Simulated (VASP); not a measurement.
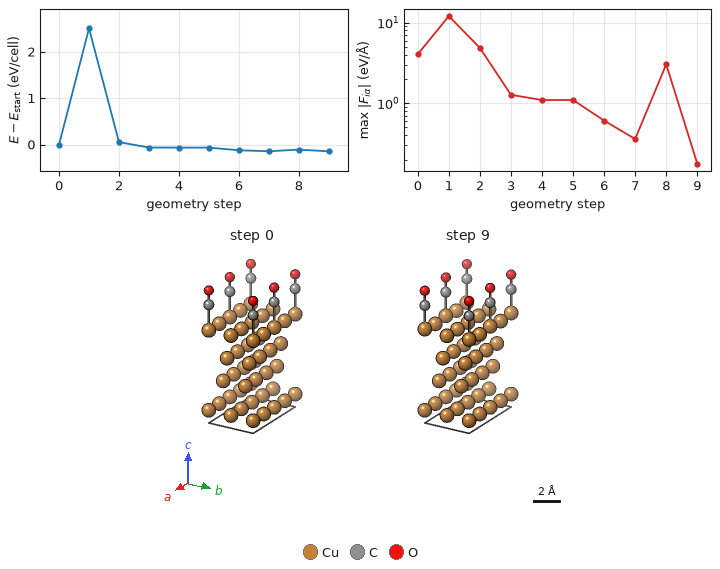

First and last geometry of a relaxation of a slab of composition Cu₁₆CO, with the history of the run. A ball-and-stick model of the 2 × 1 repeat of the cell, outlined in the plane, without the vacuum, seen slightly off an axis.

The run lets the atoms move in a fixed cell. 8 atoms are held fixed.

The calculation used Kohn-Sham DFT of a periodic cell, PBE, VASP PAW PBE potentials, recommended in VASP 6.6.1.

Input
```
PREC = Accurate
ENCUT = 400
EDIFF = 1E-7
ISMEAR = 1
SIGMA = 0.1
LREAL = Auto
LASPH = T
NELM = 60
ALGO = Normal
ISIF = 2
LWAVE = F
LCHARG = F
GGA = PE
IBRION = 2
NSW = 120
EDIFFG = -0.03
ISYM = 0
KPAR = 4
```

Launched with:
```bash
cat potpaw_PBE.64/Cu/POTCAR potpaw_PBE.64/C/POTCAR potpaw_PBE.64/O/POTCAR > POTCAR
mpirun -np 4 vasp_std > vasp.out
```

Q: Did the run converge, and what did it change?

A: The run was cut off at its time limit before the relaxation converged, so the last structure is only a point on the way. A Cu atom moves most: 0.099 Å along the normal (+c). Largest moves by element: Cu 0.099 Å, C 0.051 Å, O 0.022 Å. The lattice vectors keep their values. Near-neighbour distances that change, for instance: C–Cu 1.997 → 1.847 Å, Cu–Cu 2.553 → 2.626 Å, C–O 1.127 → 1.156 Å, Cu–Cu 2.553 → 2.533 Å. Over 9 geometry steps the energy falls by 0.145 eV per cell of the calculation. Largest force component: 4.1 eV/Å at the start, 0.18 eV/Å at the end. At step 1 the optimiser overshot: the energy rose above the start, and later steps came back.

```csv
step,"E − E(0), meV/atom","largest force component, eV/Å"
0,0.00,4.0587
1,139.07,12.0563
2,2.96,4.8617
3,-3.52,1.2725
4,-3.63,1.0956
5,-3.63,1.0975
6,-6.79,0.6086
7,-7.99,0.3602
8,-6.04,3.0337
9,-8.05,0.1781
```

Run time: the PBE relaxation behind this (18 atoms in its input) was stopped at its time limit after 71 min of wall time on 4 MPI ranks of Intel Xeon 6975P-C (Granite Rapids). The host was shared with other jobs, which can slow a run.
